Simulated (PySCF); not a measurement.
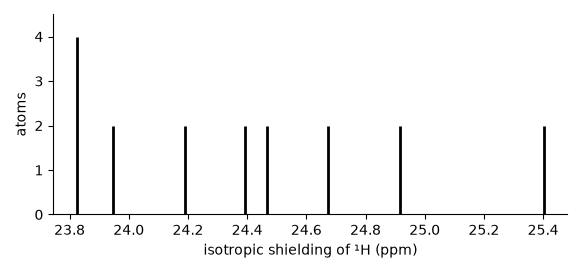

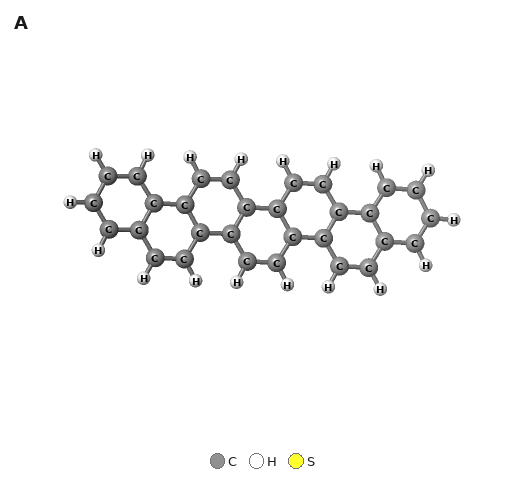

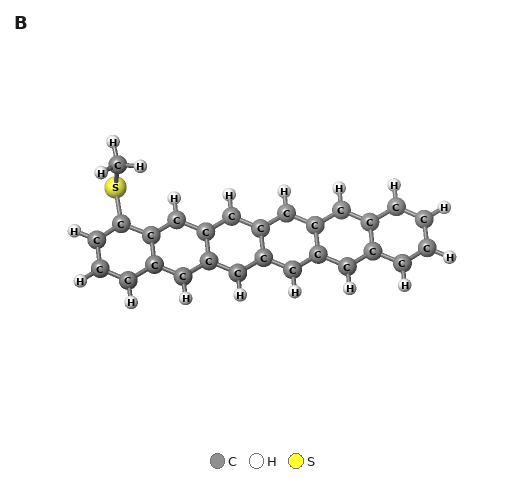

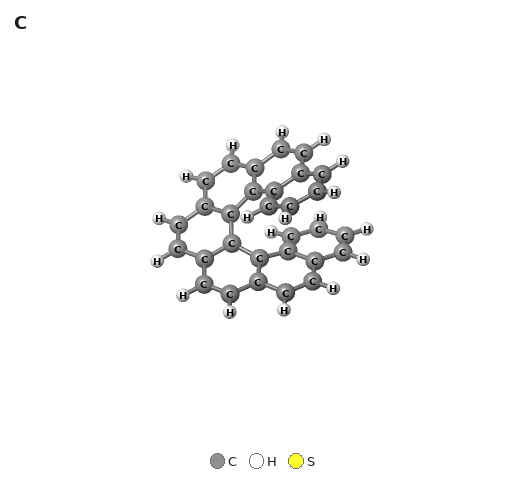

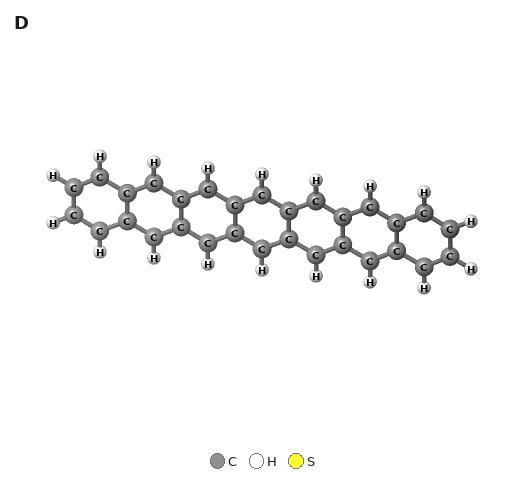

The sticks are computed shieldings of one of the molecules, for one fixed geometry (GFN2-xTB) without averaging over rotations. Low shielding means a high chemical shift. Method: GIAO KT3/pcSseg-1 NMR shielding, non-relativistic, gas phase (PySCF 2.14.0).

Question: Match the spectrum to a structure.

Answer: C, `c1ccc2c(c1)ccc1ccc3ccc4ccc5ccc6ccccc6c5c4c3c12`. Its 18 H atoms give lines at 23.82 (4 atoms), 23.95 (2 atoms), 24.19 (2 atoms), 24.39 (2 atoms), 24.47 (2 atoms), 24.67 (2 atoms), 24.92 (2 atoms), 25.40 (2 atoms) ppm.

Timing: 4 timed runs behind this (KT3/pcSseg-1 NMR shielding; inputs of 46 to 48 atoms) took 32 to 77 s of wall time each, on 2 threads of various Arm Neoverse processors. The hosts were shared with other jobs, which can slow a run.
